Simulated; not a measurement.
# λ, α²F and ρ(T) of Cu-Os-Os-Cu stack of (100) layers, part 3 of 4

How good a conductor is Cu-Os-Os-Cu stack of (100) layers when only phonons scatter, and how much computing does the answer need?

DFT PBE, scalar-relativistic, plane waves, PAW; PAW set soft_1.

So far. Step 5 (Phonons: q 2×2×1, k 6×6×1): Among the solved wavevectors the lowest mode, translations apart, is 87.4 cm⁻¹, so these are real on this k mesh.

### Step 6. Electron–phonon run: q 2×2×1, k 6×6×1, scattering 12×12×1

The cheapest meshes give a first estimate and the cost of a run.

The input, input.yaml:

```yaml
crystal:
  lattice:
    - [2.7142996172, 0.0, 0.0]
    - [0.0, 2.7142996172, 0.0]
    - [0.0, 0.0, 35.2952772987]
  atoms:
    - { symbol: Cu, position: [0.0, 0.0, 0.1603232084] }
    - { symbol: Os, position: [0.5, 0.5, 0.2121763963] }
    - { symbol: Os, position: [0.0, 0.0, 0.2623244798] }
    - { symbol: Cu, position: [0.5, 0.5, 0.3141776677] }
  periodic: [true, true, false]
kpoints:
  mp_grid: { grid: [6, 6, 1] }
hamiltonian:
  xc: pbe
  pseudopotentials: { kind: paw, paw: { folder: soft_1 } }
scf:
  occupations: { method: methfessel_paxton, width: 0.2 }
output:
  eigenvalues: true
phonons:
  method: dfpt
  qmesh: [2, 2, 1]
  temperatures: { t_max: 1000, t_step: 50 }
  qpath:
    path: [[0.0, 0.0, 0.0], [0.0, 0.5, 0.0], [0.5, 0.5, 0.0], [0.0, 0.0, 0.0]]
    npoints: 10
  electrical_resistivity:
    mesh: [12, 12, 1]
    temperatures: [20.0, 50.0, 77.0, 100.0, 150.0, 200.0, 300.0, 400.0, 600.0, 800.0]
  superconductivity: { mesh: [12, 12, 1], eliashberg_equations: false }
  electron_occupations: "off"
```

On the command line:

```console
> dft run input.yaml --threads 4 --pin off --max-ram 12288MiB --backend cpu --events-out ev --progress --plain --runs-dir out
```

Numbers of over 12 decimals in the logs are rounded to 6 here.

What it wrote:

```text
[...]
Crystal: 4 atoms, lattice volume = 260.035 Å³
Basis set: ecut = 420 eV, 5177 PW (Γ), exchange–correlation on 40×40×480 points (8 copies of the dense FFT grid, shifted against one another)
Bands: 42, of which v1, the nominal top of the filled ones, is band 35 counted from 1 (34 counted from 0)
Symmetry: 16 space group operations
k-points: 10 of 36 (irreducible under 8 space group operations)
[...]
SCF iter   1: F=—  HF=-36026.029418 eV  |F-HF|=—  |Δ(HF+E_count)|=         —  Δρ=1.92e-1  dr2=1.43e2  ethr=3.10e-3  ⟨swp⟩=16.4  Hψ=3171  notcnv=0
[...]
SCF iter  17: F=-36019.825984 eV  HF=-36019.825984 eV  |F-HF|=4.07e-10  |Δ(HF+E_count)|=  1.16e-10  S|Δr|=    0.00e0  Δρ=3.12e-8  dr2=1.70e-12  ethr=1.00e-12  ⟨swp⟩=8.6  Hψ=2303  notcnv=0
SCF 1 converged in 17 iterations: F = -36019.825984 eV  dr2 = 1.70e-12
[...]
k-points: 10 of 36
SCF iter   1: F=—  HF=-36026.029418 eV  |F-HF|=—  |Δ(HF+E_count)|=         —  Δρ=1.92e-1  dr2=1.43e2  ethr=3.10e-3  ⟨swp⟩=16.4  Hψ=3171  notcnv=0
[...]
SCF iter  17: F=-36019.825984 eV  HF=-36019.825984 eV  |F-HF|=2.11e-10  |Δ(HF+E_count)|=  1.09e-10  S|Δr|=    0.00e0  Δρ=3.19e-8  dr2=1.82e-12  ethr=1.00e-12  ⟨swp⟩=2.9  Hψ=905  notcnv=0
SCF 2 converged in 17 iterations: F = -36019.825984 eV  dr2 = 1.82e-12
[...]
SCF converged after 17 iterations
[...]
Free energy (F): -36019.825984 eV
[...]
Internal energy: -36019.826237 eV  (E = F + TS)
E sigma→0 (E₀):  -36019.826048 eV
Entropy (-TS):   0.000253 eV (0.063 meV/atom)
Fermi energy:    -4.401405 eV
[...]
--- Band table (eV; the first three rows and the last of 10) ---
  k-point 0: bands = [... 31 lower, -5.9941, -5.5933, -5.5933, -4.2204, -3.8944, -3.7593, -2.5836, -2.5836, ... 3 higher]
  k-point 1: bands = [... 31 lower, -6.1383, -5.8223, -5.6083, -4.8318, -4.5987, -3.5575, -2.8588, -2.5613, ... 3 higher]
  k-point 2: bands = [... 31 lower, -6.3003, -5.8001, -5.4069, -5.3932, -4.5798, -2.9514, -2.4892, -2.1239, ... 3 higher]
  k-point 9: bands = [... 31 lower, -4.6019, -3.2549, -3.2549, -1.4767, -1.4767, -0.9363, -0.9363, 2.3895, ... 3 higher]
[...]
ASR residual: 3.713e-5 → 0.000e0 eV/Å²; symmetrization residual: 3.154e-7 eV/Å²
[...]
ASR residual per site (eV/Å²): 3.70e-5 3.63e-5 3.62e-5 3.71e-5
[...]
--- Phonons (arbitrary-q DFPT): 3 irreducible q on the 2×2×1 mesh ---
[...]
interpolated dispersion: 31 rows × 12 modes
[...]
--- Electrical resistivity: potentials and phonons of a 2×2×1 supercell ---
  scattering by harmonic phonons alone, with no dipole-dipole term; scattering by other electrons, impurities, surfaces and spin disorder is left out, and so is spin–orbit coupling
  the resistivity is that of a variational response, whose dependence on the energy is improved iteratively
  tensors lie in the sheet's plane, the Hall coefficient along its normal; that, the resistivity and the plasma energy are of the whole cell, vacuum included; the cell is 35.295 Å high
  at the Fermi level of each mesh (of a tensor half of its trace):
           mesh   spin    states/(eV spin)  plasma energy (eV)         λ      λ_tr    ħω_log (meV)
        12×12×1                     1.8224              3.5232    0.4635    0.4532          14.748
          6×6×1                     1.7769              4.0714    0.4416    0.4550          14.874
          3×3×1                     1.1819              3.1905    0.2618    0.3214          15.014
  resistivity on the deck's mesh, µΩ·cm:
     T (K)       trace/2  mesh converged            xx            yy            zz    lowest order   relaxation time
     20.00     6.8257e-2              no     6.8257e-2     6.8258e-2      0.0000e0       1.3601e-1         8.9517e-2
     50.00      2.1390e0              no      2.1390e0      2.1390e0      0.0000e0        2.8736e0          2.1229e0
     77.00      6.0816e0              no      6.0816e0      6.0816e0      0.0000e0        7.1323e0          5.9230e0
    100.00      9.8295e0              no      9.8295e0      9.8295e0      0.0000e0        1.1020e1          9.5640e0
    150.00      1.7804e1              no      1.7804e1      1.7804e1      0.0000e0        1.9334e1          1.7340e1
    200.00      2.5374e1              no      2.5374e1      2.5374e1      0.0000e0        2.7356e1          2.4724e1
    300.00      3.9886e1              no      3.9886e1      3.9886e1      0.0000e0        4.2957e1          3.8860e1
    400.00      5.4012e1              no      5.4012e1      5.4012e1      0.0000e0        5.8353e1          5.2595e1
    600.00      8.1483e1              no      8.1483e1      8.1483e1      0.0000e0        8.9007e1          7.9215e1
    800.00      1.0807e2              no      1.0807e2      1.0807e2      0.0000e0        1.1976e2          1.0479e2
  sheet resistance at 20 K: 0.1934 Ω
  mean free path at 20 K (of a tensor half of its trace): 4226 nm by what each carries, 3003 by the Fermi surface alone
  sheet resistance at 50 K: 6.060 Ω
[...]
sheet resistance at 77 K: 17.23 Ω
[...]
sheet resistance at 100 K: 27.85 Ω
[...]
sheet resistance at 150 K: 50.44 Ω
[...]
sheet resistance at 200 K: 71.89 Ω
[...]
sheet resistance at 300 K: 113.0 Ω
[...]
Hall coefficient in a weak field at 300 K (along the normal): 2.161e-10 m³/C (as a tensor it moves by 18.6 % between the two finest meshes); by each state's relaxation time: 2.060e-10 m³/C; by a constant relaxation time: (none: it, or that of a finer mesh, parts from a neighbouring mesh's by over half of the finer one's)
  sheet resistance at 400 K: 153.0 Ω
[...]
sheet resistance at 600 K: 230.9 Ω
[...]
sheet resistance at 800 K: 306.2 Ω
[...]
the resistivity times a path that all electrons share, by the Fermi surface of the deck's mesh alone (half of the trace): 2.049e-15 Ω·m²
  not converged in the mesh (λ; the resistivity at 20 K by 35.05 %; the resistivity at 50 K by 23.70 %; the resistivity at 77 K by 24.12 %; the resistivity at 100 K by 24.37 %; the resistivity at 150 K by 24.56 %; the resistivity at 200 K by 24.49 %; the resistivity at 300 K by 23.92 %; the resistivity at 400 K by 22.99 %; the resistivity at 600 K by 20.93 %; the resistivity at 800 K by 18.95 %): between neighbouring [...]
  vibrations of 4 cells: unjudged by the run; compare a larger repeat
  the changes of the potential over all sites missed a rigid shift's by 0.33 % (the site terms' by 0.00 %)
  between the force constants' wavevectors the phonons are obtained by Fourier interpolation alone: phonons.electron_occupations is off
--- Superconductivity: potentials and phonons of a 2×2×1 supercell ---
  pairing by harmonic phonons, in the closed forms alone; spin fluctuations are left out, and so is spin–orbit coupling
           mesh         λ    ħω_log (meV)  μ* declared at (meV)
        12×12×1    0.4635          14.748               16.939
          6×6×1    0.4416          14.874               16.754
          3×3×1    0.2618          15.014               16.819
  λ by the species' shares of the modes' patterns: Cu 0.1829, Os 0.2807
  transition temperature on the deck's mesh (K), isotropic and anisotropic, restricted to the Fermi surface (FSR) and over the full bandwidth (FBW), and the last with the density of states resolved in a narrower window:
        μ*   McMillan   Allen–Dynes      iso. FSR      iso. FBW    aniso. FSR    aniso. FBW  narrow window
      0.08      2.093         2.137             -             -             -             -              -
      0.10      1.513         1.542             -             -             -             -              -
      0.12      1.036         1.054             -             -             -             -              -
      0.13      0.836         0.850             -             -             -             -              -
      0.14      0.662         0.673             -             -             -             -              -
      0.16      0.387         0.393             -             -             -             -              -
      0.20      0.088         0.089             -             -             -             -              -
  not judged without the Eliashberg equations: between neighbouring meshes, the two finest first, λ moves by 4.73 % and 40.72 %
  vibrations of 4 cells: unjudged by the run; compare a larger repeat
[...]
```

Elapsed: 3.9 min, on 4 threads of Arm Neoverse V1, shared host; peak memory 2.6 GiB; 15 min of CPU time.

Numbers from this step:

```
cell height                          : 35.30 Å
sheet resistance 300K                : 113 Ω/square, mean in the plane
resistivity at 300 K                 : 39.89 μΩ cm, mean of the axes, of the whole cell with its vacuum
coupling constant λ                  : 0.4635
density of states at the Fermi level : 1.822 states/eV a spin and cell
log mean phonon energy ħω_log        : 14.75 meV
transport coupling constant λ_tr     : 0.4532, 0.4532, 0 (xx, yy, zz)
Drude plasma energy                  : 3.523, 3.523, 0 eV (xx, yy, zz), of the whole cell with its vacuum
second-moment phonon energy ħω₂      : 16.94 meV
```

Some states were left unconverged by the eigensolver. By its own test the run is not converged in the mesh. λ = 0.464 and 113 Ω per square at 300 K. The run's own test puts 24 % between its two finest meshes on the component of the resistivity at 300 K that moves most, so it is not converged.

### Step 7. Electron–phonon run: q 3×3×1, k 9×9×1, scattering 12×12×1

The next rung changes the q mesh, which sets the reach of the force constants and couplings; the k mesh of the density and its response.

Edit input.yaml of step 6 so:

```diff
@@ -12,3 +12,3 @@
 kpoints:
-  mp_grid: { grid: [6, 6, 1] }
+  mp_grid: { grid: [9, 9, 1] }
 hamiltonian:
@@ -22,3 +22,3 @@
   method: dfpt
-  qmesh: [2, 2, 1]
+  qmesh: [3, 3, 1]
   temperatures: { t_max: 1000, t_step: 50 }
@@ -30,3 +30,2 @@
     temperatures: [20.0, 50.0, 77.0, 100.0, 150.0, 200.0, 300.0, 400.0, 600.0, 800.0]
-  superconductivity: { mesh: [12, 12, 1], eliashberg_equations: false }
-  electron_occupations: "off"
+  superconductivity: { mesh: [12, 12, 1] }
```

What it wrote:

```text
[...]
Crystal: 4 atoms, lattice volume = 260.035 Å³
Basis set: ecut = 420 eV, 5177 PW (Γ), exchange–correlation on 40×40×480 points (8 copies of the dense FFT grid, shifted against one another)
Bands: 42, of which v1, the nominal top of the filled ones, is band 35 counted from 1 (34 counted from 0)
Symmetry: 16 space group operations
k-points: 15 of 81 (irreducible under 8 space group operations)
[...]
gaps at the Fermi level over the full bandwidth under μ* = 0.1, 0.770 K: 0.100 to 0.732 meV
[...]
not converged in the mesh (λ, the transition temperature): between neighbouring meshes, the two finest first, λ moves by 5.40 % and 14815.07 % and the anisotropic transition temperature over the full bandwidth at μ* = 0.13 by 64.99 % and 25581.93 %; converged means that the two finest part by at most 2.00 % and 5.00 %
  vibrations of 9 cells: unjudged by the run; compare a larger repeat
[...]
[key lines of the parts left out:]
SCF converged after 16 iterations
Free energy (F): -36019.934808 eV
Fermi energy:    -4.378172 eV
```

Wall time 11 min (4 threads); peak memory 3.9 GiB; 44 min of CPU time.

Numbers from this step:

```
zero point energy                                 : 0.1061 eV/cell
highest frequency, solved or plainly interpolated : 222.5 cm⁻¹
sheet resistance 300K                             : 106.8 Ω/square, mean in the plane
resistivity at 300 K                              : 37.71 μΩ cm, mean of the axes, of the whole cell with its vacuum
coupling constant λ                               : 0.4464
density of states at the Fermi level              : 1.838 states/eV a spin and cell
log mean phonon energy ħω_log                     : 14.95 meV
transport coupling constant λ_tr                  : 0.4405, 0.4405, 0 (xx, yy, zz)
Drude plasma energy                               : 3.54, 3.54, 0 eV (xx, yy, zz), of the whole cell with its vacuum
second-moment phonon energy ħω₂                   : 16.93 meV
```

The Eliashberg function α²F has structure finer than the step of the table below, so its rows give means over 1 meV, whole bins alone (the curve runs from 0.108 to 27.4 meV). Peaks (meV: height): α²F 13.4: 0.397, 14.5: 0.370, 15.8: 0.339, 20.5: 0.209, 22.0: 0.452, 25.3: 0.442; α²F tr 13.4: 0.441, 16.0: 0.280, 20.5: 0.217, 22.7: 0.432, 25.3: 0.511.

The Eliashberg function α²F by phonon energy; means over each step:

| phonon energy (meV) | α²F | α²F tr |
| --- | --- | --- |
| 1 | 2.1e-4 | 9.0e-5 |
| 2 | 0.00138 | 5.8e-4 |
| 3 | 0.00438 | 0.00200 |
| 4 | 0.00792 | 0.00427 |
| 5 | 0.0137 | 0.00771 |
| 6 | 0.0200 | 0.0124 |
| 7 | 0.0263 | 0.0194 |
| 8 | 0.0345 | 0.0310 |
| 9 | 0.0457 | 0.0486 |
| 10 | 0.0603 | 0.0684 |
| 11 | 0.0795 | 0.0976 |
| 12 | 0.145 | 0.191 |
| 13 | 0.300 | 0.365 |
| 14 | 0.288 | 0.248 |
| 15 | 0.316 | 0.225 |
| 16 | 0.289 | 0.253 |
| 17 | 0.199 | 0.204 |
| 18 | 0.138 | 0.126 |
| 19 | 0.133 | 0.134 |
| 20 | 0.173 | 0.168 |
| 21 | 0.205 | 0.209 |
| 22 | 0.378 | 0.310 |
| 23 | 0.247 | 0.240 |
| 24 | 0.0747 | 0.0993 |
| 25 | 0.235 | 0.288 |
| 26 | 0.0988 | 0.145 |

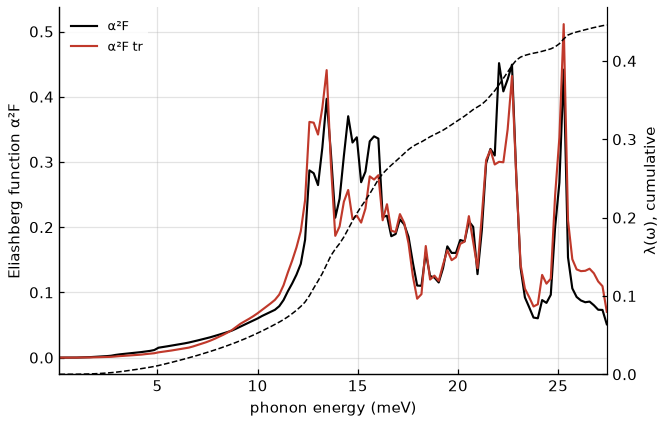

Eliashberg function α²F, plotted against phonon energy. The dashed line is the running λ.

The self-energy step met imaginary modes, so this run fell back to plain Fourier phonons and is not comparable with runs that kept it. Some states were left unconverged by the eigensolver. By its own test the run is not converged in the mesh. λ = 0.446 and 107 Ω per square at 300 K, against 0.464 and 113 in the run with q 2×2×1, k 6×6×1, scattering 12×12×1 (-3.7 % and -5.5 %). The run's own test puts 23 % between its two finest meshes on the component of the resistivity at 300 K that moves most, more than that change; on the next coarser mesh the mean ρ changes by -4.6 % between the two runs, against -5.5 % on the finest.

(Continued in part 4 of 4.)

[Logs are printed without paths, hosts, clocks, repeated set-up lines and the standing remarks that a program may print on its own settings, such as how far it seeks lower states.]

[Hosts, paths, dates, database ids (printed as entryN), source tags and the programs' standing remarks are cut or masked in the printed files.]
